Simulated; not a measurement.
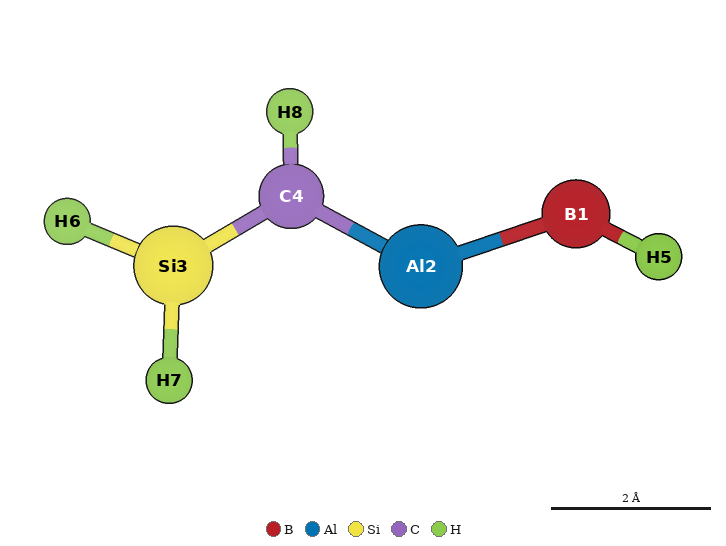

The atoms are numbered. The computed structure is the end point of a PBE-D4/def2-SVP optimisation. No frequency run is at hand to confirm it as a minimum.

Estimate the angles Al2–B1–H5, B1–Al2–C4, C4–Si3–H6, C4–Si3–H7, H6–Si3–H7, Al2–C4–Si3, Al2–C4–H8, Si3–C4–H8.

```tsv
angle	degrees
Al2–B1–H5	133.6
B1–Al2–C4	132.5
C4–Si3–H6	125.8
C4–Si3–H7	121.1
H6–Si3–H7	113.1
Al2–C4–Si3	120.1
Al2–C4–H8	121.9
Si3–C4–H8	118.0
```

Timing: the run behind this (8 atoms in its input) took 35 s (wall time) on 2 threads of Arm Neoverse V1. The host was shared with other jobs. The program was a development build.
